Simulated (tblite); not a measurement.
**Geometry relaxation of C₅H₃F₄O (part 1 of 2)**

The run: geometry relaxation of C₅H₃F₄O, multiplicity 2. Method and program: GFN2-xTB geometry optimisation, gas phase (tblite 0.8.0).

It belongs to a series of runs on one base structure; here: H removed from sp2 C.

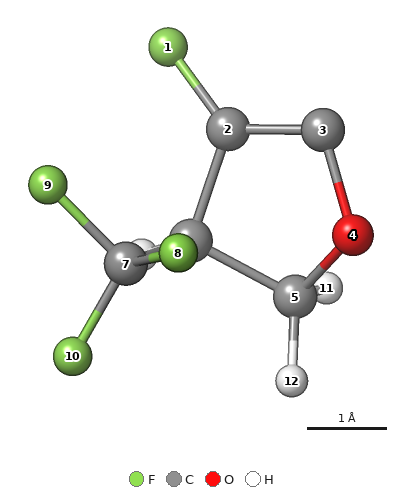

*The starting structure (ball-and-stick view, seen at a tilt; atoms are numbered from 1 in the order of the input).*

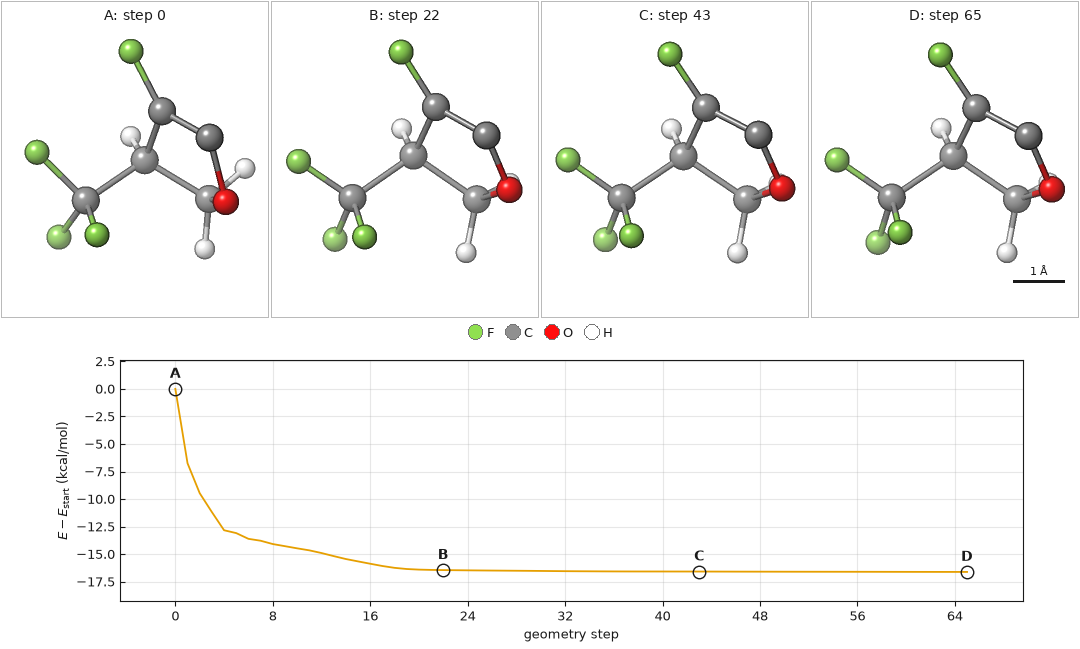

*Frames of the relaxation (ball-and-stick view, seen at a tilt) above the curves, on which the letters mark them (steps are counted from 0).*

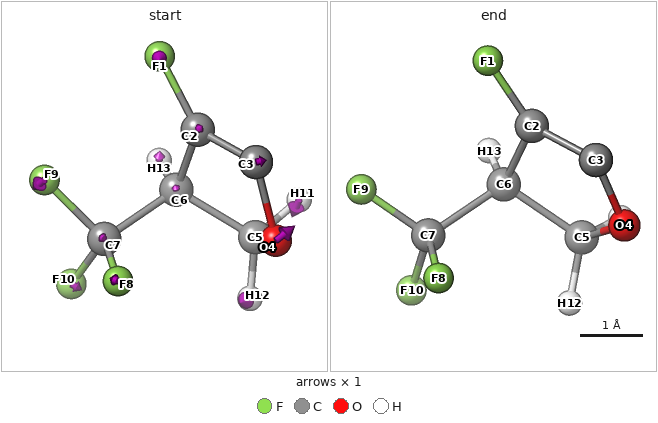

*Before (left) and after (right) the relaxation, at one scale (ball-and-stick view, seen at a tilt). The pink arrows give the displacements, at true length.*

The energy falls by 16.6 kcal/mol in 65 geometry steps. The largest force component goes from 2.4 to 0.007 eV/Å. The atom that moves furthest after the best rigid fit is O4 (0.43 Å). By element the largest moves are O 0.43 Å, H 0.42 Å, F 0.36 Å, C 0.19 Å. Among the contacts that change: C3–O4 1.412 → 1.311 Å, C7–F9 1.406 → 1.334 Å, C5–C6 1.503 → 1.541 Å, C2–C6 1.499 → 1.529 Å. Among the angles that change: F8–C7–F10 115.1° → 106.6°, C6–C7–F9 104.6° → 112.3°, C2–C6–C7 106.6° → 114.1°. (Atoms are counted from 1 in the order of the input.)

The input and output of the run follow.

### The input
```
{"job": {"kind": "relax", "xc": "GFN2-xTB", "basis": "xTB"}, "charge": 0, "multiplicity": 2}
F     -0.014500     1.394200     2.138700
C     -0.420400     0.967300     0.921700
C     -1.205700     1.549100     0.036800
O     -1.332700     0.714400    -1.094800
C     -1.114600    -0.613300    -0.589900
C      0.016800    -0.354900     0.365900
C      1.350100    -0.121400    -0.308000
F      1.334100     0.792800    -1.318500
F      2.160500     0.442300     0.693200
F      1.933700    -1.316100    -0.616200
H     -1.967000    -0.983700     0.011000
H     -0.885600    -1.339200    -1.387200
H      0.140900    -1.131100     1.129700
```

The first line tells a small driver script what to run in tblite; the rest is the geometry in Å.

Command:
```bash
OMP_NUM_THREADS=1 python <driver script> task.json out
```

### Log
```
step      E/eV     max force
  0    -954.75164    2.647
  1    -955.04431    1.394
  2    -955.16219    1.197
  3    -955.23654    0.943
  4    -955.30804    0.399
  5    -955.31930    0.304
  6    -955.34183    0.293
  7    -955.34930    0.275
  8    -955.36239    0.282
  9    -955.37077    0.264
 10    -955.37926    0.238
 11    -955.38717    0.278
 12    -955.39775    0.278
 13    -955.40982    0.258
 14    -955.42133    0.294
 15    -955.43068    0.278
 16    -955.43987    0.259
 17    -955.44882    0.224
 18    -955.45604    0.249
 19    -955.46063    0.142
 20    -955.46297    0.099
 21    -955.46415    0.069
 22    -955.46486    0.073
 23    -955.46538    0.050
 24    -955.46585    0.059
 25    -955.46630    0.049
 26    -955.46671    0.050
 27    -955.46708    0.049
 28    -955.46743    0.052
 29    -955.46781    0.057
 30    -955.46824    0.056
 31    -955.46871    0.062
 32    -955.46913    0.058
 33    -955.46943    0.054
 34    -955.46967    0.054
 35    -955.46992    0.043
 36    -955.47013    0.041
 37    -955.47027    0.030
 38    -955.47034    0.025
 39    -955.47038    0.023
 40    -955.47042    0.019
 41    -955.47048    0.025
 42    -955.47053    0.022
 43    -955.47059    0.032
 44    -955.47068    0.036
 45    -955.47080    0.032
 46    -955.47092    0.027
 47    -955.47101    0.027
 48    -955.47108    0.026
 49    -955.47116    0.025
 50    -955.47125    0.026
 51    -955.47132    0.022
 52    -955.47137    0.017
 53    -955.47141    0.018
 54    -955.47146    0.021
 55    -955.47151    0.023
 56    -955.47156    0.021
 57    -955.47162    0.029
 58    -955.47170    0.029
 59    -955.47179    0.023
 60    -955.47187    0.026
 61    -955.47194    0.025
 62    -955.47199    0.023
 63    -955.47205    0.022
 64    -955.47210    0.018
 65    -955.47212    0.008
```

### Trajectory as extended XYZ (Å, eV, eV/Å), 36 of the 66 frames kept, from step=0 to step=65
```
13
Properties=species:S:1:pos:R:3:forces:R:3 step=0 energy=-954.75164
F    -0.0145    1.3942    2.1387   -0.3600  -0.3160  -0.9810
C    -0.4204    0.9673    0.9217   -0.3870   0.9120   1.8540
C    -1.2057    1.5491    0.0368    0.1120  -1.0880  -2.4100
O    -1.3327    0.7144   -1.0948   -0.9540   0.8120   1.8380
C    -1.1146   -0.6133   -0.5899   -0.2490  -0.0160  -0.4800
C     0.0168   -0.3549    0.3659    0.7360  -0.7920   0.5060
C     1.3501   -0.1214   -0.3080    1.4130   0.5160   1.1170
F     1.3341    0.7928   -1.3185    0.3300  -1.6100   0.8630
F     2.1605    0.4423    0.6932   -0.3830  -0.6510  -1.4350
F     1.9337   -1.3161   -0.6162   -0.2410   1.3600  -0.4720
H    -1.9670   -0.9837    0.0110   -0.0500   0.1940  -0.4280
H    -0.8856   -1.3392   -1.3872   -0.1190   0.5420   0.0400
H     0.1409   -1.1311    1.1297    0.1510   0.1360  -0.0110
13
Properties=species:S:1:pos:R:3:forces:R:3 step=2 energy=-955.16219
F    -0.0206    1.3934    2.1261   -0.1260   0.2480  -0.0280
C    -0.4520    0.9841    0.9451   -0.1700  -0.5610   0.3510
C    -1.1885    1.5205   -0.0195    0.1930   0.9440   0.0950
O    -1.3697    0.7322   -1.0446   -0.8900  -0.5610  -0.5720
C    -1.1166   -0.6129   -0.5960    0.2400  -0.0680   0.3250
C     0.0341   -0.3673    0.3789   -0.2230   0.1930   0.1770
C     1.3834   -0.1104   -0.2685   -0.5110  -0.3510   0.2380
F     1.3462    0.7412   -1.2948    0.1570  -0.4120  -0.1280
F     2.1588    0.4256    0.6527    0.9710   0.2790   0.3300
F     1.9317   -1.2755   -0.6364    0.3420   0.0880  -0.5080
H    -1.9693   -0.9774   -0.0047   -0.0820   0.0090  -0.2390
H    -0.8894   -1.3206   -1.3904   -0.0330   0.3470  -0.2940
H     0.1475   -1.1323    1.1345    0.1300  -0.1570   0.2520
13
Properties=species:S:1:pos:R:3:forces:R:3 step=4 energy=-955.30804
F    -0.0301    1.4111    2.1220   -0.1590   0.1730  -0.1940
C    -0.4904    0.9629    0.9614   -0.0040  -0.0010   0.0380
C    -1.1634    1.5489   -0.0458   -0.1150  -0.0550  -0.0510
O    -1.4384    0.7155   -1.0369    0.0770   0.1320   0.2290
C    -1.1081   -0.6143   -0.5837   -0.1950   0.0450  -0.0110
C     0.0297   -0.3653    0.4040   -0.0930  -0.0140   0.1290
C     1.3820   -0.1224   -0.2368    0.3670   0.0110  -0.1570
F     1.3595    0.6902   -1.2901   -0.1890   0.2020  -0.1560
F     2.2144    0.4305    0.6491    0.2260  -0.0880   0.0710
F     1.9507   -1.2509   -0.6759    0.1130  -0.3190   0.0620
H    -1.9762   -0.9766   -0.0264   -0.0790  -0.2730   0.0140
H    -0.8923   -1.2879   -1.4106    0.0810   0.2590  -0.1730
H     0.1582   -1.1413    1.1519   -0.0300  -0.0740   0.2000
13
Properties=species:S:1:pos:R:3:forces:R:3 step=6 energy=-955.34183
F    -0.0431    1.4306    2.1101   -0.0410   0.1890   0.0250
C    -0.5017    0.9579    0.9638    0.0540   0.0680  -0.0620
C    -1.1649    1.5548   -0.0494   -0.1040  -0.0230   0.1530
O    -1.4512    0.7185   -1.0231   -0.0030   0.0020  -0.0120
C    -1.1175   -0.6127   -0.5808    0.0680  -0.0190   0.0440
C     0.0275   -0.3674    0.4168    0.1800  -0.0640  -0.1280
C     1.4031   -0.1259   -0.2389   -0.0900  -0.0640   0.0140
F     1.3499    0.6906   -1.2972   -0.0190  -0.0480   0.1580
F     2.2437    0.4235    0.6500   -0.0150  -0.1800  -0.2310
F     1.9630   -1.2655   -0.6797   -0.0250   0.0380   0.1270
H    -1.9840   -0.9976   -0.0313    0.0120  -0.2060  -0.0450
H    -0.8872   -1.2590   -1.4278    0.0420   0.2190  -0.0660
H     0.1579   -1.1473    1.1698   -0.0590   0.0870   0.0220
13
Properties=species:S:1:pos:R:3:forces:R:3 step=7 energy=-955.34930
F    -0.0479    1.4398    2.1066   -0.0090   0.1660   0.0610
C    -0.5040    0.9575    0.9639    0.0970   0.0760  -0.0580
C    -1.1673    1.5562   -0.0482   -0.1050  -0.0320   0.1660
O    -1.4552    0.7195   -1.0190   -0.0320  -0.0390  -0.0370
C    -1.1193   -0.6125   -0.5790    0.1090  -0.0290   0.0280
C     0.0295   -0.3690    0.4186    0.1370  -0.0270  -0.1070
C     1.4082   -0.1281   -0.2394   -0.1890  -0.0910   0.0450
F     1.3466    0.6900   -1.2968    0.0210  -0.0860   0.1740
F     2.2527    0.4183    0.6465   -0.0340  -0.1540  -0.2250
F     1.9665   -1.2696   -0.6788   -0.0470   0.0710   0.0990
H    -1.9861   -1.0077   -0.0335    0.0730  -0.1600  -0.0730
H    -0.8848   -1.2463   -1.4344    0.0350   0.1820  -0.0440
H     0.1569   -1.1477    1.1758   -0.0550   0.1230  -0.0290
13
Properties=species:S:1:pos:R:3:forces:R:3 step=9 energy=-955.37077
F    -0.0624    1.4757    2.0990    0.0770   0.0300   0.0770
C    -0.5019    0.9614    0.9630    0.1400   0.1200   0.0180
C    -1.1823    1.5563   -0.0367   -0.1000  -0.0690   0.0790
O    -1.4691    0.7199   -1.0063   -0.1170  -0.0910   0.0280
C    -1.1189   -0.6129   -0.5739    0.1070   0.0040  -0.0630
C     0.0378   -0.3722    0.4212   -0.1140   0.1250   0.0640
C     1.4124   -0.1406   -0.2389   -0.1640  -0.0800   0.0660
F     1.3379    0.6841   -1.2879    0.0500  -0.1010   0.0270
F     2.2780    0.3957    0.6262   -0.0340  -0.0010   0.0030
F     1.9734   -1.2804   -0.6719   -0.1170  -0.0350  -0.0640
H    -1.9848   -1.0461   -0.0458    0.2310  -0.0160  -0.1270
H    -0.8751   -1.1994   -1.4569    0.0660  -0.0020  -0.0340
H     0.1506   -1.1411    1.1913   -0.0240   0.1160  -0.0750
13
Properties=species:S:1:pos:R:3:forces:R:3 step=11 energy=-955.38717
F    -0.0659    1.5039    2.1001    0.1190  -0.0560   0.0150
C    -0.4891    0.9756    0.9628   -0.0300   0.1010   0.0450
C    -1.2025    1.5498   -0.0210   -0.0820   0.0030  -0.0150
O    -1.4860    0.7148   -0.9947   -0.1410   0.0100   0.1010
C    -1.1098   -0.6125   -0.5752    0.0240   0.0510  -0.0920
C     0.0377   -0.3655    0.4250   -0.0840   0.1250   0.0860
C     1.4041   -0.1548   -0.2344    0.1480   0.0420  -0.0160
F     1.3347    0.6728   -1.2785   -0.0150  -0.0340  -0.1570
F     2.2900    0.3777    0.6104   -0.0250   0.0550   0.2050
F     1.9667   -1.2912   -0.6697   -0.1910  -0.1680  -0.1120
H    -1.9658   -1.0765   -0.0638    0.1490  -0.0250  -0.0680
H    -0.8618   -1.1666   -1.4753    0.1520  -0.1030  -0.0450
H     0.1432   -1.1269    1.1967   -0.0240   0.0000   0.0520
13
Properties=species:S:1:pos:R:3:forces:R:3 step=13 energy=-955.40982
F    -0.0593    1.5411    2.1038    0.1250  -0.1000  -0.0940
C    -0.4749    1.0049    0.9652   -0.2380  -0.0470   0.0010
C    -1.2394    1.5424    0.0028   -0.0470   0.1230  -0.0120
O    -1.5262    0.7077   -0.9701   -0.0980   0.1220   0.0820
C    -1.0923   -0.6081   -0.5848   -0.0300   0.0350  -0.0200
C     0.0342   -0.3455    0.4362    0.1600  -0.0110  -0.0760
C     1.4020   -0.1722   -0.2279    0.2050   0.1350  -0.0800
F     1.3305    0.6505   -1.2769    0.0180   0.0130  -0.1740
F     2.3051    0.3545    0.6033   -0.0280  -0.0260   0.1510
F     1.9382   -1.3193   -0.6758   -0.2180  -0.0830   0.0170
H    -1.9245   -1.1247   -0.0972   -0.0230  -0.0970   0.0090
H    -0.8275   -1.1259   -1.5056    0.2210  -0.0410   0.0700
H     0.1297   -1.1047    1.2093   -0.0460  -0.0220   0.1240
13
Properties=species:S:1:pos:R:3:forces:R:3 step=15 energy=-955.43068
F    -0.0435    1.5721    2.1004    0.0830  -0.1050  -0.1740
C    -0.4759    1.0301    0.9686   -0.1820  -0.2100  -0.0050
C    -1.2807    1.5435    0.0269   -0.0290   0.1020   0.0130
O    -1.5759    0.7062   -0.9392    0.0040   0.0250   0.0270
C    -1.0759   -0.6015   -0.5955   -0.0330   0.0050   0.0960
C     0.0382   -0.3244    0.4440    0.0670  -0.0610  -0.1250
C     1.4097   -0.1824   -0.2255   -0.0800   0.0670  -0.0530
F     1.3296    0.6274   -1.2871    0.1620   0.0380  -0.0350
F     2.3205    0.3293    0.6058    0.0060  -0.1020  -0.0810
F     1.8943   -1.3529   -0.6816   -0.1020   0.0890   0.1470
H    -1.8812   -1.1800   -0.1328   -0.0420  -0.0620  -0.0050
H    -0.7767   -1.0855   -1.5308    0.1610   0.1130   0.1970
H     0.1131   -1.0813    1.2291   -0.0140   0.1020  -0.0020
13
Properties=species:S:1:pos:R:3:forces:R:3 step=17 energy=-955.44882
F    -0.0236    1.5788    2.0847    0.0490  -0.0620  -0.1040
C    -0.4919    1.0304    0.9715    0.0120  -0.1120   0.0270
C    -1.3093    1.5520    0.0411   -0.0300  -0.0570  -0.0040
O    -1.6076    0.7077   -0.9167    0.0440  -0.1020  -0.0340
C    -1.0686   -0.5959   -0.5966   -0.0270  -0.0250   0.0780
C     0.0421   -0.3127    0.4412   -0.2130   0.0540   0.0430
C     1.4115   -0.1815   -0.2290   -0.2070  -0.0380   0.0190
F     1.3426    0.6169   -1.3005    0.1960   0.0540   0.0760
F     2.3287    0.3083    0.6066    0.0340  -0.0650  -0.1790
F     1.8553   -1.3702   -0.6761    0.0510   0.0560   0.0960
H    -1.8558   -1.2171   -0.1553   -0.0140   0.0170  -0.0280
H    -0.7298   -1.0566   -1.5300    0.0340   0.1590   0.1190
H     0.1022   -1.0596    1.2413    0.0710   0.1200  -0.1100
13
Properties=species:S:1:pos:R:3:forces:R:3 step=19 energy=-955.46063
F    -0.0082    1.5848    2.0678    0.0580  -0.0050   0.0270
C    -0.5035    1.0269    0.9741   -0.0010   0.1020  -0.0050
C    -1.3325    1.5532    0.0519   -0.0150  -0.1210  -0.0160
O    -1.6291    0.7033   -0.9013   -0.0070  -0.1100  -0.0300
C    -1.0658   -0.5937   -0.5927   -0.0680  -0.0180  -0.0170
C     0.0352   -0.3021    0.4418   -0.1100   0.0630   0.0650
C     1.4034   -0.1840   -0.2302   -0.0180  -0.0270   0.0210
F     1.3614    0.6120   -1.3037    0.0770   0.0450   0.0540
F     2.3387    0.2871    0.5941    0.0110   0.0110  -0.0370
F     1.8315   -1.3809   -0.6659    0.0240  -0.0550   0.0020
H    -1.8395   -1.2467   -0.1739   -0.0090   0.0540  -0.0390
H    -0.6943   -1.0214   -1.5260   -0.0360   0.0730   0.0020
H     0.0983   -1.0380    1.2462    0.0930  -0.0140  -0.0260
13
Properties=species:S:1:pos:R:3:forces:R:3 step=20 energy=-955.46297
F    -0.0037    1.5904    2.0647    0.0500   0.0100   0.0340
C    -0.5048    1.0308    0.9748   -0.0200   0.0960  -0.0150
C    -1.3412    1.5500    0.0562   -0.0220  -0.0770  -0.0210
O    -1.6376    0.6991   -0.8964   -0.0310  -0.0760  -0.0170
C    -1.0653   -0.5934   -0.5926   -0.0480  -0.0010  -0.0200
C     0.0315   -0.2971    0.4442   -0.0010   0.0160   0.0130
C     1.4006   -0.1872   -0.2291    0.0500  -0.0040   0.0020
F     1.3669    0.6097   -1.3020    0.0320   0.0370   0.0240
F     2.3433    0.2798    0.5884    0.0010   0.0170   0.0300
F     1.8252   -1.3865   -0.6636   -0.0180  -0.0530   0.0000
H    -1.8331   -1.2571   -0.1820   -0.0250   0.0410  -0.0340
H    -0.6846   -1.0066   -1.5282   -0.0420   0.0380  -0.0090
H     0.0984   -1.0314    1.2480    0.0750  -0.0430   0.0130
13
Properties=species:S:1:pos:R:3:forces:R:3 step=22 energy=-955.46486
F     0.0022    1.5986    2.0633    0.0080   0.0150  -0.0200
C    -0.5057    1.0394    0.9752    0.0090  -0.0060  -0.0180
C    -1.3522    1.5445    0.0602   -0.0290  -0.0010  -0.0040
O    -1.6499    0.6921   -0.8911   -0.0390  -0.0050   0.0060
C    -1.0651   -0.5928   -0.5937    0.0110   0.0000   0.0090
C     0.0294   -0.2917    0.4470    0.0630  -0.0230  -0.0280
C     1.4008   -0.1911   -0.2276    0.0400   0.0180  -0.0050
F     1.3723    0.6073   -1.2996    0.0150   0.0180   0.0010
F     2.3489    0.2725    0.5851   -0.0040  -0.0070   0.0590
F     1.8169   -1.3948   -0.6622   -0.0380  -0.0030   0.0170
H    -1.8265   -1.2677   -0.1928   -0.0370   0.0080  -0.0140
H    -0.6763   -0.9896   -1.5328   -0.0380   0.0020  -0.0080
H     0.1008   -1.0264    1.2513    0.0390  -0.0160   0.0060
13
Properties=species:S:1:pos:R:3:forces:R:3 step=24 energy=-955.46585
F     0.0059    1.6021    2.0605   -0.0170   0.0150  -0.0520
C    -0.5065    1.0420    0.9740    0.0320  -0.0470  -0.0170
C    -1.3584    1.5417    0.0611   -0.0110   0.0180   0.0270
O    -1.6579    0.6881   -0.8885   -0.0150   0.0230   0.0270
C    -1.0652   -0.5928   -0.5933    0.0170  -0.0130   0.0080
C     0.0316   -0.2905    0.4468    0.0020   0.0010  -0.0120
C     1.4036   -0.1911   -0.2272   -0.0160   0.0100   0.0130
F     1.3772    0.6083   -1.2987    0.0310   0.0000   0.0100
F     2.3512    0.2693    0.5882   -0.0040  -0.0240   0.0300
F     1.8110   -1.3985   -0.6604   -0.0020   0.0250   0.0070
H    -1.8270   -1.2705   -0.1982   -0.0110  -0.0080   0.0080
H    -0.6757   -0.9822   -1.5345   -0.0260  -0.0210  -0.0210
H     0.1058   -1.0255    1.2527    0.0200   0.0210  -0.0280
13
Properties=species:S:1:pos:R:3:forces:R:3 step=26 energy=-955.46671
F     0.0081    1.6045    2.0546    0.0000   0.0190  -0.0230
C    -0.5057    1.0403    0.9713    0.0020  -0.0050  -0.0010
C    -1.3630    1.5404    0.0628    0.0050   0.0070   0.0280
O    -1.6638    0.6863   -0.8854    0.0030   0.0110   0.0250
C    -1.0655   -0.5938   -0.5924   -0.0210  -0.0020  -0.0190
C     0.0336   -0.2902    0.4450   -0.0470   0.0150  -0.0050
C     1.4054   -0.1895   -0.2265   -0.0220  -0.0080   0.0130
F     1.3841    0.6107   -1.2971    0.0360  -0.0030   0.0170
F     2.3517    0.2659    0.5937   -0.0070  -0.0230   0.0090
F     1.8071   -1.3990   -0.6581    0.0360   0.0150  -0.0180
H    -1.8300   -1.2711   -0.2008    0.0270  -0.0160   0.0250
H    -0.6790   -0.9794   -1.5361   -0.0130  -0.0290  -0.0230
H     0.1126   -1.0245    1.2513    0.0020   0.0190  -0.0270
13
Properties=species:S:1:pos:R:3:forces:R:3 step=28 energy=-955.46743
F     0.0104    1.6088    2.0484    0.0300   0.0170   0.0180
C    -0.5041    1.0398    0.9691   -0.0330   0.0320   0.0240
C    -1.3678    1.5394    0.0669   -0.0050  -0.0030  -0.0110
O    -1.6694    0.6854   -0.8809   -0.0100  -0.0040  -0.0100
C    -1.0666   -0.5946   -0.5935   -0.0300   0.0190  -0.0150
C     0.0331   -0.2889    0.4426   -0.0140  -0.0010  -0.0160
C     1.4055   -0.1892   -0.2250    0.0140  -0.0140  -0.0120
F     1.3923    0.6121   -1.2943    0.0240   0.0120   0.0060
F     2.3511    0.2607    0.5992   -0.0100  -0.0150   0.0150
F     1.8053   -1.3989   -0.6572    0.0410  -0.0070  -0.0250
H    -1.8294   -1.2737   -0.2018    0.0300  -0.0220   0.0300
H    -0.6824   -0.9787   -1.5396   -0.0130  -0.0090  -0.0030
H     0.1178   -1.0219    1.2484   -0.0230  -0.0060   0.0010
```

The GFN2-xTB geometry optimisation behind this (13 atoms in its input) took 0.37 s of wall time on one thread of Arm Neoverse V1, with a peak memory of 0.16 GiB. The host was shared, so the time is rough.
